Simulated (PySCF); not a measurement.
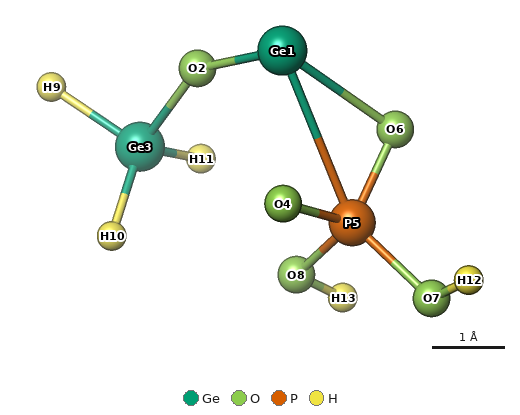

Figure 1. The starting structure (ball-and-stick view, seen at a tilt; atoms are numbered from 1 in the order of the input). Sticks mark near contacts. Bond lengths as drawn: Ge–H 1.49 to 1.54 Å, Ge–O 1.71 to 2.18 Å, Ge–P 2.67 Å, H–O 0.96 to 0.97 Å and O–P 1.51 to 1.59 Å.

Geometry relaxation, with input and output: Ge2PH5O5

System: Ge2PH5O5.
Method: PBE0-D3(BJ)/def2-SVP geometry optimisation, gas phase (PySCF 2.14.0).

### Input file
```
{"job": {"xc": "PBE0", "basis": "def2-SVP", "d3": "d3bj", "grid": 2, "kind": "geom", "shake": 0.01}, "charge": 0, "multiplicity": 1}
Ge     0.074883    -1.142770     2.001953
O      1.487538    -0.695898     1.138963
Ge     2.223956     0.221452    -0.171220
O     -1.020335     0.687613     1.368759
P     -1.381414    -0.020810     0.069676
O     -1.163819    -1.504264     0.246322
O     -2.835402     0.289221    -0.449002
O     -0.491256     0.576331    -1.109748
H      3.694440     0.156348     0.266374
H      1.745964     1.630193    -0.154559
H      2.020313    -0.521587    -1.442072
H     -3.505205     0.058968     0.200949
H     -0.839454     0.247831    -1.958991
```

The first line tells a small driver script what to run in PySCF; the rest is the geometry in Å.

Hardware: 1 CPU thread, shared host.

Run as:
```bash
OMP_NUM_THREADS=1 python <driver script> task.json out
```

### Log
```
step   0  E = -4872.69328272  max force = 0.026525
step   1  E = -4872.70150248  max force = 0.009684
step   2  E = -4872.70284049  max force = 0.005371
step   3  E = -4872.70384351  max force = 0.005519
step   4  E = -4872.70429028  max force = 0.003649
step   5  E = -4872.70468839  max force = 0.002568
step   6  E = -4872.70493848  max force = 0.002664
step   7  E = -4872.70508674  max force = 0.002159
step   8  E = -4872.70514077  max force = 0.001057
step   9  E = -4872.70516275  max force = 0.000405
step  10  E = -4872.70517134  max force = 0.000665
step  11  E = -4872.70517988  max force = 0.000532
step  12  E = -4872.70518835  max force = 0.000746
step  13  E = -4872.70519596  max force = 0.000606
step  14  E = -4872.70520163  max force = 0.000496
step  15  E = -4872.70520475  max force = 0.000397
optimisation converged
```

### Trajectory as extended XYZ (Å, eV, eV/Å), 8 of the 16 frames kept, from step=0 to step=15
```
13
Properties=species:S:1:pos:R:3:forces:R:3 step=0 energy=-132592.73787
Ge    0.0749   -1.1428    2.0019   -1.3639  -0.0459   0.3996
O     1.4875   -0.6959    1.1390    0.4439  -0.2035   0.0243
Ge    2.2240    0.2215   -0.1712    1.1576  -0.0303   0.5154
O    -1.0203    0.6876    1.3688    0.3557  -0.2730   0.2522
P    -1.3814   -0.0208    0.0697    0.2180   0.7694   0.7102
O    -1.1638   -1.5043    0.2463    0.5345  -1.2498   0.4022
O    -2.8354    0.2892   -0.4490   -0.9159   0.4038  -0.5404
O    -0.4913    0.5763   -1.1098   -0.3791   0.0274  -0.9276
H     3.6944    0.1563    0.2664    0.2232   0.0809  -0.1641
H     1.7460    1.6302   -0.1546   -0.2840   0.7915  -0.0544
H     2.0203   -0.5216   -1.4421   -0.1249  -0.3908  -0.8622
H    -3.5052    0.0590    0.2009   -0.2251  -0.0827   0.0932
H    -0.8395    0.2478   -1.9590    0.3600   0.2029   0.1516
13
Properties=species:S:1:pos:R:3:forces:R:3 step=2 energy=-132592.99795
Ge    0.0257   -1.0817    1.9908   -0.2456   0.1314  -0.1092
O     1.5220   -0.6708    1.1561    0.0432  -0.0012  -0.0453
Ge    2.4188    0.2066   -0.1163    0.0163  -0.1197   0.1654
O    -1.0669    0.6941    1.3461    0.2104  -0.0964   0.0201
P    -1.4742   -0.0201    0.0606   -0.0789   0.0964  -0.2762
O    -1.1727   -1.5118    0.2680    0.2237  -0.0084   0.1044
O    -2.9820    0.2386   -0.4209   -0.0629   0.0134   0.1499
O    -0.6866    0.6105   -1.1872   -0.0513  -0.0082   0.0687
H     3.8991    0.0748    0.2916   -0.0079   0.0081  -0.0290
H     1.9919    1.6801   -0.1245   -0.0379   0.0097  -0.0315
H     2.1762   -0.4945   -1.4631   -0.0213   0.0307  -0.0223
H    -3.6316   -0.0254    0.2434   -0.0251  -0.0532  -0.0198
H    -1.0096    0.2822   -2.0372    0.0372  -0.0025   0.0247
13
Properties=species:S:1:pos:R:3:forces:R:3 step=4 energy=-132593.03740
Ge   -0.0099   -0.9977    1.9739   -0.1334  -0.0432   0.1344
O     1.5291   -0.6616    1.1871    0.1552  -0.0538   0.0820
Ge    2.4728    0.1643   -0.0680   -0.0790   0.0992  -0.1876
O    -1.0300    0.7410    1.2873    0.0077   0.0792  -0.0203
P    -1.4887    0.0167    0.0214    0.0368  -0.0214  -0.1352
O    -1.0947   -1.4564    0.2329   -0.0488   0.0124  -0.0921
O    -3.0368    0.1890   -0.3598    0.0066   0.0085   0.1230
O    -0.8065    0.6916   -1.2560    0.0139   0.0129   0.0345
H     3.9532   -0.0091    0.3112    0.0021  -0.0079   0.0267
H     2.0774    1.6522   -0.1033    0.0270  -0.0294   0.0161
H     2.1895   -0.5016   -1.4308    0.0115   0.0013   0.0418
H    -3.6290   -0.1790    0.3094    0.0071  -0.0379  -0.0239
H    -1.1163    0.3332   -2.0977   -0.0067  -0.0199   0.0007
13
Properties=species:S:1:pos:R:3:forces:R:3 step=6 energy=-132593.05504
Ge   -0.0376   -0.9622    1.9816    0.1173   0.0050  -0.0355
O     1.5496   -0.6888    1.2471   -0.0119  -0.0313   0.1326
Ge    2.4486    0.1412   -0.0433   -0.0132   0.0219  -0.0453
O    -0.9625    0.7891    1.2324   -0.0240   0.0181  -0.0614
P    -1.4600    0.0536   -0.0158    0.0352  -0.0964   0.1370
O    -1.0454   -1.4151    0.1886   -0.0656   0.0288  -0.0566
O    -3.0289    0.1877   -0.3062   -0.0594   0.0581  -0.0253
O    -0.8497    0.7406   -1.3168    0.0282   0.0262  -0.0555
H     3.9373   -0.0392    0.3006   -0.0013   0.0002  -0.0028
H     2.0638    1.6295   -0.0657   -0.0028   0.0078   0.0127
H     2.1246   -0.5230   -1.3945   -0.0039  -0.0141  -0.0006
H    -3.5657   -0.2840    0.3439    0.0048  -0.0242  -0.0090
H    -1.1639    0.3532   -2.1444   -0.0034   0.0000   0.0098
13
Properties=species:S:1:pos:R:3:forces:R:3 step=9 energy=-132593.06115
Ge   -0.0215   -0.9668    1.9874   -0.0083   0.0144  -0.0191
O     1.5820   -0.7106    1.2910    0.0088   0.0149  -0.0002
Ge    2.4209    0.1347   -0.0377    0.0033  -0.0119   0.0064
O    -0.9157    0.7984    1.2165    0.0075  -0.0090   0.0202
P    -1.4403    0.0643   -0.0199   -0.0169  -0.0081  -0.0208
O    -1.0435   -1.4084    0.1734   -0.0045  -0.0065   0.0124
O    -3.0133    0.2197   -0.2927    0.0143   0.0111   0.0078
O    -0.8385    0.7492   -1.3295    0.0038  -0.0040   0.0080
H     3.9226   -0.0136    0.2607   -0.0002  -0.0016  -0.0014
H     2.0022    1.6133   -0.0468   -0.0002   0.0005  -0.0023
H     2.0650   -0.5534   -1.3681   -0.0016   0.0035  -0.0029
H    -3.5415   -0.3047    0.3235   -0.0004  -0.0082  -0.0066
H    -1.1682    0.3604   -2.1503   -0.0057   0.0051  -0.0014
13
Properties=species:S:1:pos:R:3:forces:R:3 step=11 energy=-132593.06161
Ge   -0.0135   -0.9626    1.9869   -0.0178  -0.0098   0.0274
O     1.5892   -0.7040    1.2895    0.0044   0.0146  -0.0196
Ge    2.4267    0.1324   -0.0454   -0.0059  -0.0056  -0.0069
O    -0.9156    0.7956    1.2249    0.0023   0.0077   0.0050
P    -1.4445    0.0645   -0.0120    0.0097  -0.0021  -0.0274
O    -1.0486   -1.4084    0.1794   -0.0011  -0.0013  -0.0045
O    -3.0170    0.2223   -0.2845    0.0024  -0.0002   0.0153
O    -0.8431    0.7538   -1.3198    0.0060  -0.0059   0.0107
H     3.9289   -0.0243    0.2448    0.0009  -0.0002   0.0006
H     2.0155    1.6134   -0.0575    0.0035  -0.0013   0.0011
H     2.0593   -0.5555   -1.3733    0.0003   0.0022   0.0024
H    -3.5453   -0.3199    0.3162    0.0013  -0.0037  -0.0039
H    -1.1818    0.3752   -2.1418   -0.0059   0.0056  -0.0003
13
Properties=species:S:1:pos:R:3:forces:R:3 step=13 energy=-132593.06205
Ge   -0.0032   -0.9558    1.9930    0.0128  -0.0217   0.0312
O     1.5957   -0.6949    1.2846   -0.0199   0.0036  -0.0073
Ge    2.4262    0.1255   -0.0638    0.0006   0.0009  -0.0074
O    -0.9110    0.7950    1.2405   -0.0055   0.0079  -0.0192
P    -1.4438    0.0678    0.0018    0.0242  -0.0009   0.0129
O    -1.0476   -1.4054    0.1882    0.0024   0.0102  -0.0134
O    -3.0169    0.2233   -0.2647   -0.0201  -0.0010  -0.0012
O    -0.8463    0.7672   -1.3019    0.0061  -0.0025  -0.0054
H     3.9298   -0.0517    0.2072    0.0004   0.0001  -0.0010
H     2.0375    1.6126   -0.0757    0.0014  -0.0005   0.0037
H     2.0316   -0.5588   -1.3856    0.0001  -0.0016   0.0017
H    -3.5396   -0.3517    0.3097    0.0018  -0.0001   0.0026
H    -1.2022    0.4095   -2.1259   -0.0043   0.0056   0.0028
13
Properties=species:S:1:pos:R:3:forces:R:3 step=15 energy=-132593.06229
Ge    0.0057   -0.9562    1.9986    0.0130  -0.0072  -0.0098
O     1.5990   -0.6942    1.2792   -0.0095  -0.0042   0.0105
Ge    2.4228    0.1157   -0.0796    0.0048   0.0005   0.0005
O    -0.9026    0.7969    1.2516   -0.0028  -0.0012  -0.0090
P    -1.4392    0.0740    0.0121   -0.0003   0.0058   0.0204
O    -1.0417   -1.3995    0.1900    0.0050   0.0039  -0.0002
O    -3.0149    0.2258   -0.2459   -0.0080  -0.0017  -0.0080
O    -0.8498    0.7831   -1.2898    0.0045  -0.0009  -0.0076
H     3.9276   -0.0761    0.1754   -0.0005  -0.0011  -0.0011
H     2.0504    1.6070   -0.0878   -0.0014   0.0004   0.0012
H     2.0067   -0.5666   -1.3954   -0.0009  -0.0006  -0.0017
H    -3.5296   -0.3717    0.3125    0.0001   0.0027   0.0039
H    -1.2243    0.4443   -2.1135   -0.0039   0.0036   0.0010
```

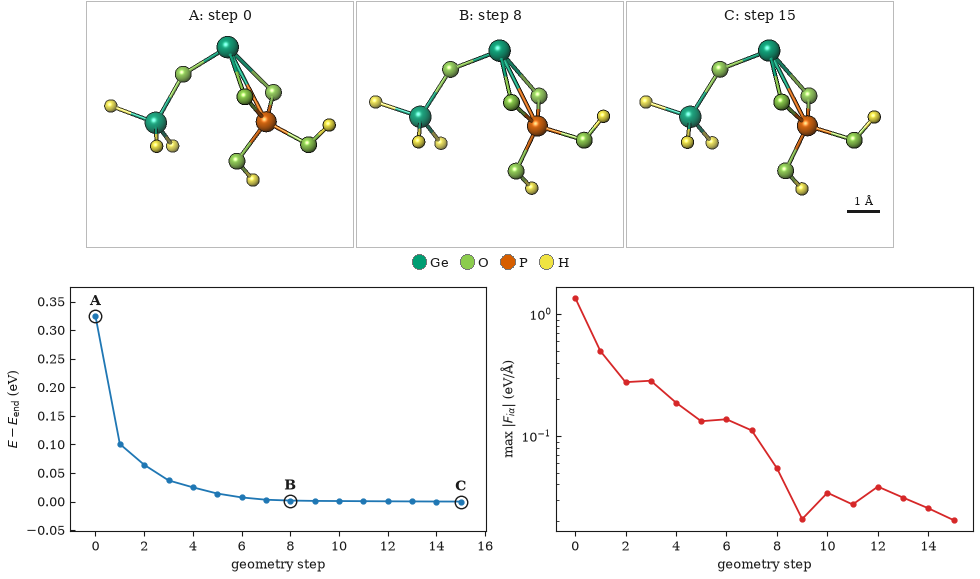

Figure 2. Frames of the relaxation (ball-and-stick view, seen at a tilt) above the curves, on which the letters mark them (steps are counted from 0).

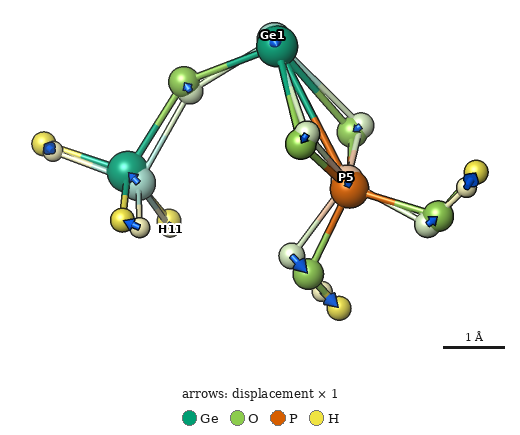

Figure 3. Start (faint) and end (solid) with the displacements as blue arrows, at true length (ball-and-stick view, seen at a tilt). The two geometries are laid on each other by the best rigid fit. H12 moves most after the best rigid fit: 0.45 Å. By element the largest moves are H 0.45 Å, O 0.44 Å, Ge 0.26 Å, P 0.14 Å. Distances before and after: Ge1–O4 2.225 → 2.111 Å, Ge1–O2 1.715 → 1.768 Å, Ge3–H10 1.488 → 1.537 Å, Ge1–O6 2.179 → 2.137 Å. Among the angles that change: Ge1–P5–O8 112.9° → 125.5°, Ge1–P5–O7 145.7° → 133.6°, O2–Ge1–P5 88.6° → 97.4°. After 15 geometry steps the energy has fallen by 0.324 eV. The largest force component goes from 1.4 to 0.02 eV/Å. (Atoms are counted from 1 in the order of the input.)

### Key numbers

```json
{"quantity": "outcome", "value": "converged"}
{"quantity": "total energy", "value": "−4872.705205 hartree"}
{"quantity": "dipole moment", "value": "3.03 D"}
{"quantity": "point group", "value": "C1"}
{"quantity": "wall time", "value": "6.7 min"}
{"quantity": "peak memory", "value": "1.2 GiB"}
```

Hardware: one thread of Arm Neoverse V1. The machine was shared with other jobs.
